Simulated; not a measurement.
# Ba2SiGe (Ge on 50 % of the Si sites, one arrangement): unfolded bands

Wanted: the spectral function A(k,E) of Ba2SiGe (Ge on 50 % of the Si sites, one arrangement) along the parent's path. Spin–orbit coupling is left out of the bands unless a step names it.

Main program and level: unnamed code; DFT, PBE, plane-wave PAW, default files, scalar-relativistic.

The structure was built from a prototype and need not be the compound's stable phase.

### 1. Starting point

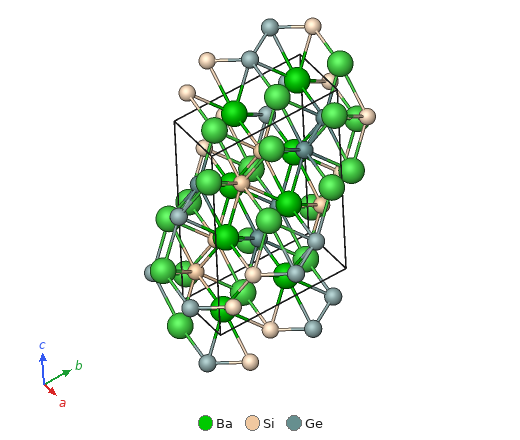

Start, viewed slightly off an axis; barium green, silicon light orange, germanium teal. Some periodic images of atoms are drawn too.

### 2. Relaxation

Atoms near a foreign or missing neighbour move off the ideal sites, so they are relaxed first.

The input, input.yaml:

```yaml
crystal:
  lattice:
    - [2.52125, 5.96775, 0.0]
    - [0.0, 0.0, 8.43]
    - [7.56375, -5.96775, 4.215]
  atoms:
    - { symbol: Ba, position: [0.79, 0.09, 0.07] }
    - { symbol: Ba, position: [0.79, 0.59, 0.07] }
    - { symbol: Ba, position: [0.29, 0.34, 0.57] }
    - { symbol: Ba, position: [0.29, 0.84, 0.57] }
    - { symbol: Ba, position: [0.71, 0.16, 0.43] }
    - { symbol: Ba, position: [0.71, 0.66, 0.43] }
    - { symbol: Ba, position: [0.21, 0.41, 0.93] }
    - { symbol: Ba, position: [0.21, 0.91, 0.93] }
    - { symbol: Si, position: [0.343, 0.0155, 0.219] }
    - { symbol: Ge, position: [0.343, 0.5155, 0.219] }
    - { symbol: Si, position: [0.843, 0.2655, 0.719] }
    - { symbol: Ge, position: [0.843, 0.7655, 0.719] }
    - { symbol: Si, position: [0.157, 0.2345, 0.281] }
    - { symbol: Ge, position: [0.157, 0.7345, 0.281] }
    - { symbol: Si, position: [0.657, 0.4845, 0.781] }
    - { symbol: Ge, position: [0.657, 0.9845, 0.781] }
kpoints:
  mp_grid: { grid: [6, 4, 4] }
scf:
  occupations: { method: fermi_dirac, width: 0.05 }
  n_extra_bands: 18
hamiltonian:
  xc: pbe
  pseudopotentials: { kind: paw }
output:
  forces: true
relax:
  f_tol: 0.04
  max_steps: 40
```

The run is started by

```console
> dft run input.yaml --threads 8 --pin off --max-ram 12288MiB --backend cpu --events-out ev --progress --plain --runs-dir out
```

Numbers of over 12 decimals in the logs are rounded to 6 here.

What it wrote:

```text
scf.n_extra_bands = 18 over 76 filled bands (N_el = 152.0): the run solves 94 bands
Engine: dft, x86_64-unknown-linux-gnu
Pseudopotentials: kind: paw
Pseudopotential: Ba, paw, valence charge 10, recommended cutoff 420 eV (normal), Ba.paw
Pseudopotential: Si, paw, valence charge 4, recommended cutoff 420 eV (normal), Si.paw
Pseudopotential: Ge, paw, valence charge 14, recommended cutoff 420 eV (normal), Ge.paw
Functional definition: PBE
  parameter kappa = 0.804
  parameter beta = 0.066725
  exchange = pbe_x(kappa = kappa, mu = beta*pi^2/3)
  correlation = pbe_c(beta = beta)
Crystal: 16 atoms, lattice volume = 507.358 Å³
Basis set: ecut = 420 eV, 9911 PW (Γ), exchange–correlation on 90×120×144 points (8 copies of the dense FFT grid, shifted against one another)
Bands: 94, of which v1, the nominal top of the filled ones, is band 76 counted from 1 (75 counted from 0)
Symmetry: 2 space group operations
Space group: P-1 (ITA 2), of the structure as read, at distance tolerance 8.0e-5 Å
k-points: 52 of 96
Non-local potential: Ba, projectors of the file, l = 0: 3, l = 1: 2, l = 2: 2, l = 3: 2
Non-local potential: Si, projectors of the file, l = 0: 2, l = 1: 2, l = 2: 2
Non-local potential: Ge, projectors of the file, l = 0: 2, l = 1: 2, l = 2: 3, l = 3: 1
PAW form: soft (Blöchl's): semilocal exchange-correlation on the pseudo side does not see the compensation charge
PAW one-centre angular grid: Ba, 194 points (default); XC on 64 Gauss nodes
PAW one-centre angular grid: Si, 110 points (default); XC on 64 Gauss nodes
PAW one-centre angular grid: Ge, 590 points (default); XC on 64 Gauss nodes
Initial density: superposition of atomic densities (neutral atoms: chi_scale 0, normalization atom), corrected by the library's trained network
Initial wavefunctions: pseudopotential atomic-orbital guess
Functional: x = pbe(κ = 0.804, μ = 0.219515), c = pbe(β = 0.066725)
SCF iter   1: F=—  HF=-67327.881728 eV  |F-HF|=—  |Δ(HF+E_count)|=         —  Δρ=1.66e-3  dr2=2.82e-2  ethr=1.77e-3  ⟨swp⟩=11.8  Hψ=25187  notcnv=0  defer=33
preconditioner: auto → Kerker (q_TF=auto, 2.232 Å⁻¹)  [metal: Δε(μ)=0.012 eV  Ē_g=10.012 eV  σ=0.050 eV  W_gap=0.06  n_scr=90 (ndim 8)  ℏωp=16.2 eV  f_vac=0.000  D(μ)=4.79/eV (n_scr^D=18)]
SCF iter   2: F=—  HF=-67327.878423 eV  |F-HF|=—  |Δ(HF+E_count)|=   3.30e-3  Δρ=1.11e-3  dr2=1.43e-2  ethr=1.85e-5  ⟨swp⟩=1.9  Hψ=7319  notcnv=0  defer=93
SCF iter   3: F=—  HF=-67327.878111 eV  |F-HF|=—  |Δ(HF+E_count)|=   3.13e-4  Δρ=4.05e-4  dr2=1.59e-3  ethr=9.38e-6  ⟨swp⟩=2.3  Hψ=8274  notcnv=0  defer=93
SCF iter   4: F=—  HF=-67327.877354 eV  |F-HF|=—  |Δ(HF+E_count)|=   7.56e-4  Δρ=2.01e-4  dr2=7.91e-4  ethr=1.04e-6  ⟨swp⟩=2.0  Hψ=7309  notcnv=0  defer=93
SCF iter   5: F=—  HF=-67327.877286 eV  |F-HF|=—  |Δ(HF+E_count)|=   6.86e-5  Δρ=1.32e-4  dr2=1.70e-4  ethr=5.20e-7  ⟨swp⟩=2.0  Hψ=8235  notcnv=0  defer=93
SCF iter   6: F=-67327.877238 eV  HF=-67327.877240 eV  |F-HF|=1.76e-6  |Δ(HF+E_count)|=   4.56e-5  Δρ=3.22e-5  dr2=7.39e-6  ethr=2.63e-8  ⟨swp⟩=3.2  Hψ=21301  notcnv=0
SCF 1 converged in 6 iterations: F = -67327.877238 eV  dr2 = 7.39e-6
  greatest PAW one-centre occupation: 0.998 electrons in one spin orbital (limit 2), on the Ge atom at site 13 (counted from 0), in its partial waves of l = 2
relax step   1: F+E_penalty+E_count = -67327.87723831 eV  Δ(F+E_penalty+E_count) = +0.000e0 eV  max|allowed force component| = 2.818e-1 eV/Å  Δτ_max = 0.0000 Å  (6 SCF iters, dr2 threshold 4.00e-5 eV, accepted)
Initial density: handed on by an earlier stage of this run
Initial wavefunctions: those handed on with the density
iter 1 solved again at ethr=4.23e-5 eV; its pass at ethr=3.10e-3 eV (dr2=6.43e-2 eV) is discarded
SCF iter   1: F=—  HF=-67327.960924 eV  |F-HF|=—  |Δ(HF+E_count)|=         —  Δρ=2.45e-3  dr2=6.83e-2  ethr=4.23e-5  ⟨swp⟩=2.0  Hψ=16071  notcnv=0  defer=204
preconditioner: auto → Kerker (q_TF=auto, 2.232 Å⁻¹)  [metal: Δε(μ)=0.042 eV  Ē_g=10.019 eV  σ=0.050 eV  W_gap=0.20  n_scr=90 (ndim 8)  ℏωp=16.2 eV  f_vac=0.000  D(μ)=4.65/eV (n_scr^D=18)]
SCF iter   2: F=—  HF=-67327.949968 eV  |F-HF|=—  |Δ(HF+E_count)|=   1.10e-2  Δρ=1.35e-3  dr2=2.63e-2  ethr=4.23e-5  ⟨swp⟩=1.0  Hψ=4685  notcnv=0  defer=204
SCF iter   3: F=—  HF=-67327.944837 eV  |F-HF|=—  |Δ(HF+E_count)|=   5.13e-3  Δρ=2.54e-4  dr2=6.93e-4  ethr=1.73e-5  ⟨swp⟩=2.7  Hψ=8661  notcnv=0  defer=204
SCF iter   4: F=—  HF=-67327.944916 eV  |F-HF|=—  |Δ(HF+E_count)|=   7.88e-5  Δρ=1.38e-4  dr2=2.06e-4  ethr=4.56e-7  ⟨swp⟩=2.0  Hψ=8295  notcnv=0  defer=204
SCF iter   5: F=—  HF=-67327.944815 eV  |F-HF|=—  |Δ(HF+E_count)|=   1.01e-4  Δρ=4.65e-5  dr2=4.89e-5  ethr=1.36e-7  ⟨swp⟩=2.0  Hψ=8254  notcnv=0  defer=204
SCF iter   6: F=-67327.944810 eV  HF=-67327.944810 eV  |F-HF|=2.55e-7  |Δ(HF+E_count)|=   5.37e-6  Δρ=1.96e-5  dr2=3.24e-6  ethr=3.26e-9  ⟨swp⟩=3.0  Hψ=19897  notcnv=0
SCF 2 converged in 6 iterations: F = -67327.944810 eV  dr2 = 3.24e-6
  greatest PAW one-centre occupation: 0.998 electrons in one spin orbital (limit 2), on the Ge atom at site 15 (counted from 0), in its partial waves of l = 2
relax step   2: F+E_penalty+E_count = -67327.94480975 eV  Δ(F+E_penalty+E_count) = -6.757e-2 eV  max|allowed force component| = 9.932e-2 eV/Å  Δτ_max = 0.0424 Å  (6 SCF iters, dr2 threshold 4.96e-6 eV, accepted)
SCF iter   1: F=—  HF=-67327.953706 eV  |F-HF|=—  |Δ(HF+E_count)|=         —  Δρ=9.40e-4  dr2=1.23e-2  ethr=7.13e-5  ⟨swp⟩=4.3  Hψ=8902  notcnv=0  defer=207
preconditioner: auto → Kerker (q_TF=auto, 2.232 Å⁻¹)  [metal: Δε(μ)=0.002 eV  Ē_g=10.017 eV  σ=0.050 eV  W_gap=0.01  n_scr=90 (ndim 8)  ℏωp=16.2 eV  f_vac=0.000  D(μ)=4.78/eV (n_scr^D=18)]
SCF iter   2: F=—  HF=-67327.952120 eV  |F-HF|=—  |Δ(HF+E_count)|=   1.59e-3  Δρ=5.40e-4  dr2=5.18e-3  ethr=8.08e-6  ⟨swp⟩=1.0  Hψ=5668  notcnv=0  defer=207
SCF iter   3: F=—  HF=-67327.951092 eV  |F-HF|=—  |Δ(HF+E_count)|=   1.03e-3  Δρ=1.15e-4  dr2=1.35e-4  ethr=3.41e-6  ⟨swp⟩=3.0  Hψ=8927  notcnv=0  defer=207
SCF iter   4: F=—  HF=-67327.951084 eV  |F-HF|=—  |Δ(HF+E_count)|=   8.05e-6  Δρ=5.77e-5  dr2=3.14e-5  ethr=8.91e-8  ⟨swp⟩=2.0  Hψ=8222  notcnv=0  defer=207
SCF iter   5: F=—  HF=-67327.951205 eV  |F-HF|=—  |Δ(HF+E_count)|=   1.21e-4  Δρ=2.17e-5  dr2=7.78e-6  ethr=2.06e-8  ⟨swp⟩=2.0  Hψ=8218  notcnv=0  defer=207
SCF iter   6: F=—  HF=-67327.951204 eV  |F-HF|=—  |Δ(HF+E_count)|=   6.30e-7  Δρ=7.95e-6  dr2=7.73e-7  ethr=5.12e-9  ⟨swp⟩=2.0  Hψ=8235  notcnv=0  defer=207
SCF iter   7: F=-67327.951204 eV  HF=-67327.951204 eV  |F-HF|=1.33e-8  |Δ(HF+E_count)|=   3.72e-8  Δρ=1.96e-6  dr2=5.96e-8  ethr=6.58e-11  ⟨swp⟩=3.2  Hψ=18616  notcnv=0
SCF 3 converged in 7 iterations: F = -67327.951204 eV  dr2 = 5.96e-8
relax step   3: F+E_penalty+E_count = -67327.95120414 eV  Δ(F+E_penalty+E_count) = -6.394e-3 eV  max|allowed force component| = 2.113e-2 eV/Å  Δτ_max = 0.0201 Å  (7 SCF iters, accepted)
SCF converged after 7 iterations
Free energy (F): -67327.951204 eV
Harris-Foulkes:  -67327.951204 eV  (|F-HF|=1.33e-8)
Internal energy: -67327.912194 eV  (E = F + TS)
E sigma→0 (E₀):  -67327.931699 eV
Entropy (-TS):   -0.039010 eV (-2.438 meV/atom)
Fermi energy:    8.780317 eV
--- Per-component energies (eV) ---
  E_band       = -885.183577
  E_kinetic    = 1957.307355
  E_local      = -14105.345145  (includes V_loc(G=0)·N_el)
  E_nonlocal   = 2229.389530
  E_hartree    = 6055.167279
  E_xc         = -1871.068879
  E_vxc        = -1535.490077  (∫ρ·V_xc dr)
  E_paw        = -51933.310369  (= ΣΔE_a)
  E_vpaw       = -1541.382634  (= ΣTr[D̂ρ^β])
  E_aug_tail   = 0.001247  (compensation charges beyond the density's cutoff)
  E_ewald      = -9660.053212
  E_smearing   = -0.039010  (= −TS)
  E_closure    = -0.000000  (closes the sum)
  Σ components = -67327.951204   (vs F -67327.951204, Δ=0.00e0)
--- Forces (eV/Å), atoms counted from 1 ---
  atom   1  Ba    -0.00516390    -0.01640310     0.01458757
  atom   2  Ba     0.00488198     0.00749119    -0.01127718
  atom   3  Ba     0.00123180    -0.00997841     0.00093814
  atom   4  Ba    -0.00259555     0.00401929     0.00064061
  atom   5  Ba    -0.00123180     0.00997841    -0.00093814
  atom   6  Ba     0.00259555    -0.00401929    -0.00064061
  atom   7  Ba     0.00516390     0.01640310    -0.01458757
  atom   8  Ba    -0.00488198    -0.00749119     0.01127718
  atom   9  Si     0.00031871     0.02112546    -0.00981191
  atom  10  Ge     0.00057573    -0.00648435    -0.00292573
  atom  11  Si    -0.00200541     0.01860112    -0.00818490
  atom  12  Ge    -0.00043877    -0.00394577    -0.00383519
  atom  13  Si     0.00200541    -0.01860112     0.00818490
  atom  14  Ge     0.00043877     0.00394577     0.00383519
  atom  15  Si    -0.00031871    -0.02112546     0.00981191
  atom  16  Ge    -0.00057573     0.00648435     0.00292573
  max |Σ_I F_I| component: 1.73e-18 eV/Å
--- Relaxed structure (3 steps of the walk, 3 accepted, 0 SCFs on fresh bases) ---
  F+E_penalty+E_count = -67327.95120414 eV   max|allowed force component| = 2.113e-2 eV/Å
  atoms:
    - { symbol: Ba, position: [0.789272, 0.092207, 0.070688] }
    - { symbol: Ba, position: [0.793831, 0.588563, 0.068328] }
    - { symbol: Ba, position: [0.288784, 0.341202, 0.568426] }
    - { symbol: Ba, position: [0.294394, 0.839604, 0.570626] }
    - { symbol: Ba, position: [0.711216, 0.158798, 0.431574] }
    - { symbol: Ba, position: [0.705606, 0.660396, 0.429374] }
    - { symbol: Ba, position: [0.210728, 0.407793, 0.929312] }
    - { symbol: Ba, position: [0.206169, 0.911437, 0.931672] }
    - { symbol: Si, position: [0.338197, 0.019350, 0.220808] }
    - { symbol: Ge, position: [0.347229, 0.511753, 0.217099] }
    - { symbol: Si, position: [0.838109, 0.269054, 0.719827] }
    - { symbol: Ge, position: [0.847498, 0.761941, 0.718158] }
    - { symbol: Si, position: [0.161891, 0.230946, 0.280173] }
    - { symbol: Ge, position: [0.152502, 0.738059, 0.281842] }
    - { symbol: Si, position: [0.661803, 0.480650, 0.779192] }
    - { symbol: Ge, position: [0.652771, 0.988247, 0.782901] }
```

Elapsed: 41 s, on 8 threads of AMD EPYC 7B13 (Zen 3), shared host; peak memory 3.6 GiB.

Relaxation path:

```tsv
step	energy less that of the first step (eV)	largest force component (eV/Å)
1	0.0000	0.2818
2	-0.0676	0.0993
3	-0.0740	0.0211
```

The run keeps the 2 symmetry operations that it works with, so distortions that break them were not tested.

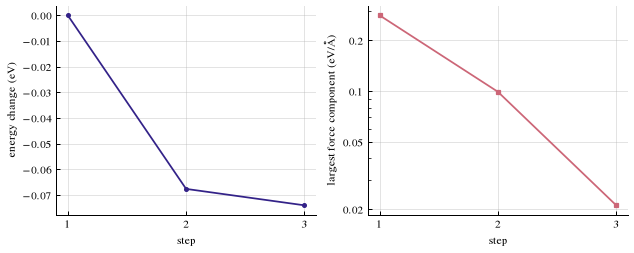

Energy and largest force along the relaxation.

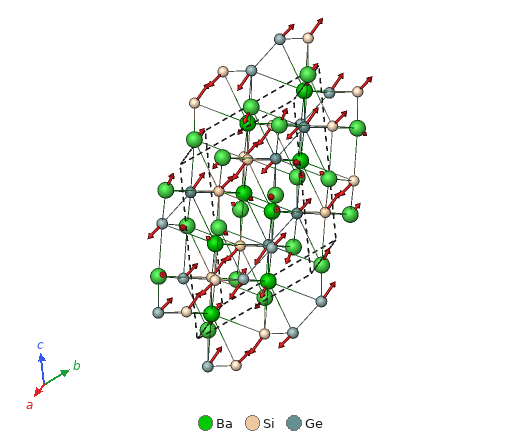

Displacements in the relaxation, exaggerated; the longest in the cell stands for 0.06 Å. Some periodic images of atoms are drawn too.

The atoms that moved most (Å):

```tsv
atom	dx	dy	dz	length
Si15	-0.002	0.039	-0.040	0.056
Si9	0.002	-0.039	0.040	0.056
Ge10	-0.004	0.037	-0.040	0.054
Ge16	0.004	-0.037	0.040	0.054
Si11	-0.006	-0.034	0.033	0.048
Si13	0.006	0.034	-0.033	0.048
Ge14	-0.005	-0.032	0.034	0.047
Ge12	0.005	0.032	-0.034	0.047
```

This step gave:

| Quantity | Value |
| --- | --- |
| free energy | -67327.9512 eV |
| energy at zero smearing | -67327.9317 eV |
| smearing term TS | 0.03901 eV |
| Fermi energy | 8.780 eV |
| symmetry operations | 2 |

The relaxation ends 4.6 meV an atom lower, with a largest force component of 0.021 eV/Å.

(Continued in part 2 of 3.)

[Logs are printed without paths, hosts, clocks, repeated set-up lines and the standing remarks that a program may print on its own settings, such as how far it seeks lower states.]

[Hosts, paths, dates, database ids (printed as entryN), source tags and the programs' standing remarks are cut or masked in the printed files.]

[Maps of the electrostatic potential energy from the program leave out the sawtooth potential of an applied field or a dipole correction, so their vacuum need not be flat; work functions include it.]
